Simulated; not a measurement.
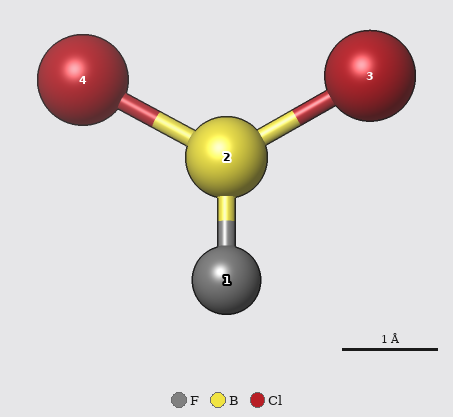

The input geometry (ball-and-stick view, seen at a tilt; atoms are numbered from 1 in the order of the input).

# Run report: BCl$_{2}$F, geometry relaxation

- system: BCl$_{2}$F, SMILES FB(Cl)Cl
- method: r2SCAN/6-31G*, RKS

The geometry comes from this level: PBE0-D4/def2-TZVP. Figures and captions count atoms from 1; the log counts them from 0 in places.

Input file
```yaml
crystal:
  periodic: [false, false, false]
  atoms:
    - {symbol: F, position_ang: [0.114370, -1.165320, -0.781190]}
    - {symbol: B, position_ang: [0.007910, -0.080610, -0.054040]}
    - {symbol: Cl, position_ang: [-1.549540, 0.373780, 0.571420]}
    - {symbol: Cl, position_ang: [1.427260, 0.872140, 0.263810]}
basis:
  gaussian:
    orbitals: "6-31G*"
    final_grid: {core_spheres: 12, valence_spheres: 10, degree: 35}
hamiltonian: {xc: r2scan}
relax: {f_tol: 0.002}
```

Run on 1 thread of Arm Neoverse V1, 24 GiB of memory available, shared host.

Launch command:
```bash
dft run run.yaml --threads 1 --pin off --max-ram 3480MiB --events-out events.jsonl --progress --plain --runs-dir runs
```

The program's output
```
The last accepted step is kept in runs//last_step.txt (removed where the run ends without a failure and the disk answers)
Functional definition: r2SCAN
  name "r2SCAN"
  parameter k0 = 0.174
  parameter k1 = 0.065
  parameter a1 = 4.9479
  exchange = r2scan_x(k0 = k0, k1 = k1, a1 = a1)
  correlation = r2scan_c
719 factors; their error is unknown
mean field evaluation 1: about -28437.3274 eV, gradient 2.3e1 eV
mean field evaluation 2: about -28435.9144 eV, gradient 3.9e1 eV
mean field evaluation 4: about -28438.1620 eV, gradient 5.4e-1 eV
mean field evaluation 8: about -28438.1264 eV, gradient 1.8e-2 eV
mean field -28438.12641692 eV, -1045.0818697672 hartree, gradient 2.0e-5 eV, S^2 0.000000; 0 other end points of the search recorded, 0 dependent functions left out
the calculation of the forces begins
reference -28438.12642373 eV, -1045.0818700178 hartree; 24, 24 occupied and 44, 44 virtual orbitals, 719 factors
relax step   1: F+E_penalty+E_count = -28438.12641692 eV  Δ(F+E_penalty+E_count) = +0.000e0 eV  max|allowed force component| = 2.870e-1 eV/Å  Δτ_max = 0.0000 Å  (27 SCF iters, accepted)
these checks for a lower state are left out or cut short: starts, cluster_reference, orbital_swaps, neighbouring_geometries, increment
719 factors; their error is unknown
mean field evaluation 16: about -28438.1653 eV, gradient 4.2e-1 eV
mean field -28438.12922851 eV, -1045.0819730915 hartree, gradient 2.5e-5 eV, S^2 0.000000; 0 other end points of the search recorded, 0 dependent functions left out
the calculation of the forces begins
reference -28438.12923533 eV, -1045.0819733422 hartree; 24, 24 occupied and 44, 44 virtual orbitals, 719 factors
relax step   2: F+E_penalty+E_count = -28438.12922851 eV  Δ(F+E_penalty+E_count) = -2.812e-3 eV  max|allowed force component| = 1.069e-1 eV/Å  Δτ_max = 0.0049 Å  (31 SCF iters, accepted)
these checks for a lower state are left out or cut short: starts, cluster_reference, orbital_swaps, neighbouring_geometries, increment
719 factors; their error is unknown
mean field -28438.12832367 eV, -1045.0819398391 hartree, gradient 2.5e-5 eV, S^2 0.000000; 0 other end points of the search recorded, 0 dependent functions left out
the calculation of the forces begins
reference -28438.12833049 eV, -1045.0819400898 hartree; 24, 24 occupied and 44, 44 virtual orbitals, 719 factors
relax step   3: F+E_penalty+E_count = -28438.12832367 eV  Δ(F+E_penalty+E_count) = +9.048e-4 eV  max|allowed force component| = 1.284e-1 eV/Å  Δτ_max = 0.0135 Å  (30 SCF iters, rejected (line search))
these checks for a lower state are left out or cut short: starts, cluster_reference, orbital_swaps, neighbouring_geometries, increment
719 factors; their error is unknown
mean field evaluation 32: about -28438.1661 eV, gradient 3.2e-1 eV
mean field -28438.12984461 eV, -1045.0819957328 hartree, gradient 2.4e-5 eV, S^2 0.000000; 0 other end points of the search recorded, 0 dependent functions left out
the calculation of the forces begins
reference -28438.12985144 eV, -1045.0819959835 hartree; 24, 24 occupied and 44, 44 virtual orbitals, 719 factors
relax step   4: F+E_penalty+E_count = -28438.12984461 eV  Δ(F+E_penalty+E_count) = -6.161e-4 eV  max|allowed force component| = 7.118e-4 eV/Å  Δτ_max = 0.0038 Å  (31 SCF iters, accepted)
```

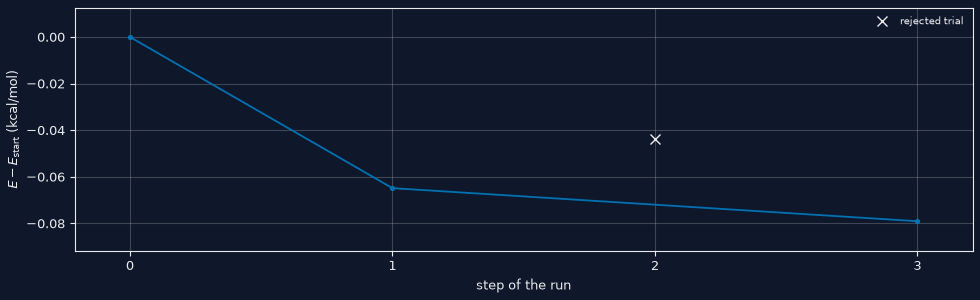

Progress of the relaxation, step by step (the first geometry is step 0 here and step 1 in the log). The largest moves after the best rigid fit, 0.009 Å, are those of Cl3 and Cl4. Largest moves by element: Cl 0.009 Å, F 0.007 Å, B 0.001 Å. Distances before and after: B2–Cl3 1.739 → 1.748 Å, F1–B2 1.310 → 1.316 Å. After 3 geometry steps the energy has fallen by 0.08 kcal/mol. The largest force component goes from 0.29 to 0.00071 eV/Å. The line search rejected the trial step at point 2 (counted from 0) and went back. (Atoms are counted from 1 in the order of the input.)

```
719 factors; their error is unknown
mean field -28438.12984461 eV, -1045.0819957328 hartree, gradient 2.5e-5 eV, S^2 0.000000; 1 other end points of the search recorded, 0 dependent functions left out
the calculation of the forces begins
reference -28438.12985144 eV, -1045.0819959835 hartree; 24, 24 occupied and 44, 44 virtual orbitals, 719 factors
Total energy: -28438.12985144 eV, -1045.0819959835 hartree
Atom 0 at     0.114926    -1.170967    -0.784959 Å, force    -0.000051     0.000499     0.000313 eV/Å
Atom 1 at     0.007959    -0.081104    -0.054371 Å, force    -0.000061     0.000679     0.000509 eV/Å
Atom 2 at    -1.557549     0.375560     0.574266 Å, force     0.000712    -0.000479    -0.000479 eV/Å
Atom 3 at     1.434664     0.876501     0.265064 Å, force    -0.000600    -0.000699    -0.000343 eV/Å
Dipole moment:     0.001486    -0.015149    -0.010158 e Å
```

Trajectory as extended XYZ (Å, eV, eV/Å), 4 frames, from step=1 to step=4
```
4
Properties=species:S:1:pos:R:3:forces:R:3 step=1 energy=-28438.12642
F     0.1144   -1.1653   -0.7812    0.0282  -0.2870  -0.1924
B     0.0079   -0.0806   -0.0540   -0.0075   0.0761   0.0511
Cl   -1.5495    0.3738    0.5714   -0.2400   0.0670   0.0944
Cl    1.4273    0.8721    0.2638    0.2193   0.1439   0.0469
4
Properties=species:S:1:pos:R:3:forces:R:3 step=2 energy=-28438.12923
F     0.1147   -1.1686   -0.7835    0.0098  -0.0992  -0.0657
B     0.0079   -0.0805   -0.0538   -0.0005   0.0028  -0.0003
Cl   -1.5541    0.3746    0.5729   -0.1069   0.0311   0.0436
Cl    1.4315    0.8745    0.2644    0.0976   0.0654   0.0224
4
Properties=species:S:1:pos:R:3:forces:R:3 step=3 energy=-28438.12832 accepted=F
F     0.1158   -1.1736   -0.7805   -0.0129   0.0478  -0.0472
B     0.0056   -0.0736   -0.0652    0.0314  -0.1084   0.1284
Cl   -1.5570    0.3731    0.5775   -0.0100   0.0302  -0.0405
Cl    1.4356    0.8741    0.2682   -0.0085   0.0304  -0.0407
4
Properties=species:S:1:pos:R:3:forces:R:3 step=4 energy=-28438.12984
F     0.1149   -1.1710   -0.7850   -0.0001   0.0005   0.0003
B     0.0080   -0.0811   -0.0544   -0.0001   0.0007   0.0005
Cl   -1.5575    0.3756    0.5743    0.0007  -0.0005  -0.0005
Cl    1.4347    0.8765    0.2651   -0.0006  -0.0007  -0.0003
```

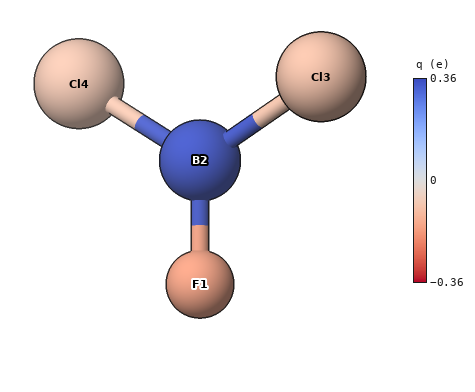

Mulliken charges, as the colour of each atom (ball-and-stick view, seen at a tilt; atoms are numbered from 1 in the order of the input). By element: F −0.16, B +0.34 and Cl −0.09 e.

Summary

```csv
quantity,value
outcome,converged
total energy,−1045.081996 hartree
basis functions,68
largest force,0.001 eV/Å
SCF solution under orbital rotations,stable
dipole moment,0.09 D
wall time,11 s
peak memory,0.11 GiB
```
